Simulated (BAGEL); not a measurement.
# One shape, several levels: C2H2Cl2 (SMILES Cl/C=C\Cl)

Aim: a comparison of 4 runs (B3LYP/6-31G*, B3LYP/6-311+G**, PBE0/6-311+G**, RI-MP2/6-311+G**) of C2H2Cl2. 

Program for the calculation: BAGEL 1.2.2.

## (1) The structure to begin with

The species is C2H2Cl2 (6 atoms), meant as a singlet with charge 0. As SMILES, `Cl/C=C\Cl`. Geometry: relaxed at GFN2-xTB.

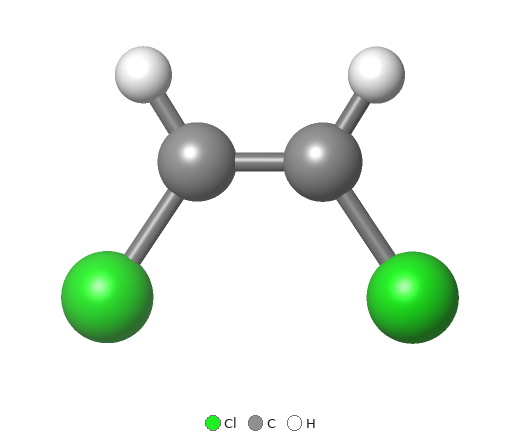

Viewed from a chosen angle; chlorine green, carbon grey, hydrogen white.

## (2) A single-point energy at B3LYP/6-31G(d) (density fitting with qzvpp-jkfit, spherical functions) (run 1)

dft.json reads:

```json
{ "bagel": [

{
  "title": "molecule",
  "basis": "6-31gs.json",
  "df_basis": "qzvpp-jkfit",
  "angstrom": true,
  "geometry": [
    { "atom": "Cl", "xyz": [    0.687080,   -1.870970,   -0.448760 ] },
    { "atom": "C", "xyz": [    0.649690,   -0.212230,   -0.025650 ] },
    { "atom": "C", "xyz": [   -0.468110,    0.487250,    0.104060 ] },
    { "atom": "Cl", "xyz": [   -2.031290,   -0.169700,   -0.132560 ] },
    { "atom": "H", "xyz": [    1.618730,    0.233960,    0.131510 ] },
    { "atom": "H", "xyz": [   -0.456110,    1.531700,    0.371400 ] }
  ]
},
{
  "title": "ks",
  "xc_func": "b3lyp"
},
{
  "title": "print",
  "file": "orbitals.molden",
  "orbitals": true
}

]}
```

The basis set 6-31G* is read from a file made from the Basis Set Exchange's data (not shown).

Run with:

```sh
BAGEL_NUM_THREADS=1 BAGEL dft.json > dft.out
```

Log:

```text
* using 1 threads per process

  ===============================================================
  ===============================================================

  *** Geometry ***

  { "atom" : "Cl", "xyz" : [      1.298393,     -3.535621,     -0.848033 ] },
  { "atom" : "C", "xyz" : [      1.227736,     -0.401057,     -0.048471 ] },
  { "atom" : "C", "xyz" : [     -0.884600,      0.920769,      0.196645 ] },
  { "atom" : "Cl", "xyz" : [     -3.838582,     -0.320687,     -0.250502 ] },
  { "atom" : "H", "xyz" : [      3.058956,      0.442120,      0.248518 ] },
  { "atom" : "H", "xyz" : [     -0.861923,      2.894494,      0.701844 ] },

  Number of auxiliary basis functions:      442

  Since a DF basis is specified, we compute 2- and 3-index integrals:
    o Being stored without compression. Storage requirement is 0.016 GB

  Number of basis functions:       68
  Number of electrons      :       48

    * METHOD: MOLECULE                             0.18

  *** Kohn-Sham DFT ***

    * Removing 10829 points whose weight is below 1.00e-10
    * Grid points: 78607

  === Nuclear Repulsion ===
   186.7079849101

       - DIIS with orbital gradients will be used.

  === KS iteration (b3lyp / 6-31gs.json) ===
      0       -979.02527748          0.14263363           0.25
      1       -973.54084732          0.17041521           0.22
      2       -971.42624530          0.16331462           0.23
      3       -991.44368454          0.11308610           0.27
      4       -996.79749054          0.04683887           0.23
      5       -997.66696830          0.01632057           0.23
      6       -997.67862673          0.01594773           0.23
      7       -997.76651641          0.00255789           0.23
      8       -997.76917501          0.00035284           0.24
      9       -997.76920824          0.00021470           0.23
     10       -997.76924169          0.00002236           0.23
     11       -997.76924203          0.00000650           0.23
     12       -997.76924205          0.00000089           0.22
     13       -997.76924205          0.00000050           0.23
     14       -997.76924205          0.00000019           0.22
     15       -997.76924205          0.00000003           0.23
     16       -997.76924205          0.00000001           0.22
     17       -997.76924205          0.00000000           0.22
    * SCF iteration converged.

    * Permanent dipole moment:
           (   -0.423365,    -0.642894,    -0.183105) a.u.

    * METHOD: KS                                   4.54

    * METHOD: PRINT                                0.01

  ===============================================================
```

It took 5.1 s on 1 thread of Intel Xeon at 2.60GHz (Ice Lake), shared host; peak memory 0.29 GiB.

## (3) A single-point energy at B3LYP/6-311+G(d,p) (density fitting with qzvpp-jkfit) (run 2)

calc.json reads:

```json
{ "bagel" : [

{
  "title" : "molecule",
  "basis" : "6-311+gss.json",
  "df_basis" : "qzvpp-jkfit",
  "angstrom" : "true",
  "geometry" : [
    { "atom" : "Cl", "xyz" : [       0.687080,      -1.870970,      -0.448760 ] },
    { "atom" : "C", "xyz" : [       0.649690,      -0.212230,      -0.025650 ] },
    { "atom" : "C", "xyz" : [      -0.468110,       0.487250,       0.104060 ] },
    { "atom" : "Cl", "xyz" : [      -2.031290,      -0.169700,      -0.132560 ] },
    { "atom" : "H", "xyz" : [       1.618730,       0.233960,       0.131510 ] },
    { "atom" : "H", "xyz" : [      -0.456110,       1.531700,       0.371400 ] }
  ]
},

{ "title" : "ks", "xc_func" : "b3lyp" },

{ "title" : "print", "file" : "orbitals.molden", "orbitals" : "true" }

]}
```

The basis set 6-311+G** is read from a file made from the Basis Set Exchange's data (not shown).

Run with:

```sh
BAGEL_NUM_THREADS=1 BAGEL calc.json > calc.out
```

Log:

```text
* using 1 threads per process

  ===============================================================
  ===============================================================

  *** Geometry ***

  { "atom" : "Cl", "xyz" : [      1.298393,     -3.535621,     -0.848033 ] },
  { "atom" : "C", "xyz" : [      1.227736,     -0.401057,     -0.048471 ] },
  { "atom" : "C", "xyz" : [     -0.884600,      0.920769,      0.196645 ] },
  { "atom" : "Cl", "xyz" : [     -3.838582,     -0.320687,     -0.250502 ] },
  { "atom" : "H", "xyz" : [      3.058956,      0.442120,      0.248518 ] },
  { "atom" : "H", "xyz" : [     -0.861923,      2.894494,      0.701844 ] },

  Number of auxiliary basis functions:      442

  Since a DF basis is specified, we compute 2- and 3-index integrals:
    o Being stored without compression. Storage requirement is 0.048 GB

  Number of basis functions:      116
  Number of electrons      :       48

    * METHOD: MOLECULE                             0.24

  *** Kohn-Sham DFT ***

    * Removing 10829 points whose weight is below 1.00e-10
    * Grid points: 78607

  === Nuclear Repulsion ===
   186.7079849101

       - DIIS with orbital gradients will be used.

  === KS iteration (b3lyp / 6-311+gss.json) ===
      0       -939.33394979          0.19422844           0.39
      1       -955.14790986          0.25790387           0.40
      2       -959.12633396          0.14397343           0.41
      3       -955.62587920          0.17825488           0.38
      4       -992.07940123          0.07120997           0.39
      5       -990.45919944          0.08614384           0.39
      6       -997.33265516          0.03166617           0.38
      7       -997.57249198          0.02341845           0.39
      8       -997.81643618          0.00975690           0.39
      9       -997.84847498          0.00479727           0.39
     10       -997.85835516          0.00096923           0.37
     11       -997.85891587          0.00007737           0.37
     12       -997.85891777          0.00004824           0.39
     13       -997.85891857          0.00002687           0.37
     14       -997.85891897          0.00000330           0.38
     15       -997.85891897          0.00000119           0.37
     16       -997.85891897          0.00000031           0.37
     17       -997.85891897          0.00000015           0.39
     18       -997.85891897          0.00000003           0.37
     19       -997.85891897          0.00000001           0.37
    * SCF iteration converged.

    * Permanent dipole moment:
           (   -0.401509,    -0.609759,    -0.173651) a.u.

    * METHOD: KS                                   8.18

    * METHOD: PRINT                                0.02

  ===============================================================
```

It took 8.7 s on 1 thread of Intel Xeon at 2.60GHz (Ice Lake), shared host; peak memory 0.43 GiB.

Run 3 isn't shown in full; the table further down has it.

## (4) A single-point energy at RI-MP2/6-311+G(d,p) (density fitting with qzvpp-jkfit) (run 4)

mp2.json reads:

```json
{ "bagel" : [

{
  "title" : "molecule",
  "basis" : "6-311+gss.json",
  "df_basis" : "qzvpp-jkfit",
  "angstrom" : true,
  "geometry" : [
    { "atom" : "Cl", "xyz" : [       0.687080,      -1.870970,      -0.448760 ] },
    { "atom" : "C", "xyz" : [       0.649690,      -0.212230,      -0.025650 ] },
    { "atom" : "C", "xyz" : [      -0.468110,       0.487250,       0.104060 ] },
    { "atom" : "Cl", "xyz" : [      -2.031290,      -0.169700,      -0.132560 ] },
    { "atom" : "H", "xyz" : [       1.618730,       0.233960,       0.131510 ] },
    { "atom" : "H", "xyz" : [      -0.456110,       1.531700,       0.371400 ] }
  ]
},

{ "title" : "hf" },

{ "title" : "mp2", "ncore" : 12 }

]}
```

The basis set 6-311+G** is read from a file made from the Basis Set Exchange's data (not shown).

Run with:

```sh
BAGEL_NUM_THREADS=1 BAGEL mp2.json > mp2.out
```

Log:

```text
* using 1 threads per process

  ===============================================================
  ===============================================================

  *** Geometry ***

  { "atom" : "Cl", "xyz" : [      1.298393,     -3.535621,     -0.848033 ] },
  { "atom" : "C", "xyz" : [      1.227736,     -0.401057,     -0.048471 ] },
  { "atom" : "C", "xyz" : [     -0.884600,      0.920769,      0.196645 ] },
  { "atom" : "Cl", "xyz" : [     -3.838582,     -0.320687,     -0.250502 ] },
  { "atom" : "H", "xyz" : [      3.058956,      0.442120,      0.248518 ] },
  { "atom" : "H", "xyz" : [     -0.861923,      2.894494,      0.701844 ] },

  Number of auxiliary basis functions:      442

  Since a DF basis is specified, we compute 2- and 3-index integrals:
    o Being stored without compression. Storage requirement is 0.048 GB

  Number of basis functions:      116
  Number of electrons      :       48

    * METHOD: MOLECULE                             0.24

  *** RHF ***

  === Nuclear Repulsion ===
   186.7079849101

      * DIIS with orbital gradients will be used.

  === RHF iteration (6-311+gss.json) ===
      0       -995.79020736          0.01255139           0.08
      1       -995.88390652          0.00573401           0.08
      2       -995.89897368          0.00139474           0.08
      3       -995.90059082          0.00036549           0.08
      4       -995.90070787          0.00009413           0.08
      5       -995.90072106          0.00003125           0.08
      6       -995.90072243          0.00000779           0.08
      7       -995.90072252          0.00000144           0.08
      8       -995.90072252          0.00000043           0.09
      9       -995.90072252          0.00000016           0.08
     10       -995.90072252          0.00000004           0.08
     11       -995.90072252          0.00000002           0.08
     12       -995.90072252          0.00000000           0.08
    * SCF iteration converged.

    * Permanent dipole moment:
           (   -0.474919,    -0.721169,    -0.205400) a.u.

    * METHOD: HF                                   1.19

  *** RHF ***

  === Nuclear Repulsion ===
   186.7079849101

      * DIIS with orbital gradients will be used.

  === RHF iteration (6-311+gss.json) ===
      0       -995.90072252          0.00000000           0.07
    * SCF iteration converged.

    * Permanent dipole moment:
           (   -0.474919,    -0.721169,    -0.205400) a.u.

  === DF-MP2 calculation ===

    * freezing 12 orbitals
    * 3-index integral transformation done
    * assembly done

      MP2 correlation energy:   -0.5578908199      0.04

      MP2 total energy:       -996.4586133408

    * METHOD: MP2                                  0.21

  ===============================================================
```

It took 1.8 s on 1 thread of Intel Xeon at 2.60GHz (Ice Lake), shared host; peak memory 0.14 GiB.

## (5) The series

```
run                                                                 level  frozen core orbitals  energy (Eh)  dipole moment (D)  HOMO energy (eV)  LUMO energy (eV)  wall time
  1  B3LYP/6-31G* (density fitting with qzvpp-jkfit, spherical functions)                     –  -997.769242               2.01             -6.99             -0.33      5.1 s
  2                    B3LYP/6-311+G** (density fitting with qzvpp-jkfit)                     –  -997.858919               1.91             -7.24             -0.78      8.7 s
  3                     PBE0/6-311+G** (density fitting with qzvpp-jkfit)                     –  -997.429871               1.94             -7.47             -0.55      8.7 s
  4                   RI-MP2/6-311+G** (density fitting with qzvpp-jkfit)                    12  -996.458613                  –                 –                 –      1.8 s
```

## (6) Summary of results

```
                                           quantity          value
                                run 4: total energy  -996.45861 Eh
run 4: correlation energy (12 core orbitals frozen)     -557.9 mEh
```

In words: Over runs 1, 2, 3 the dipole moment (its size) runs from 1.91 D (B3LYP/6-311+G**) to 2.01 D (B3LYP/6-31G*). Over runs 1, 2, 3 the HOMO–LUMO gap runs from 6.47 eV (B3LYP/6-311+G**) to 6.92 eV (PBE0/6-311+G**). Totals of different functionals can't be ranked against each other. All runs together took 24 s, the longest 8.7 s.
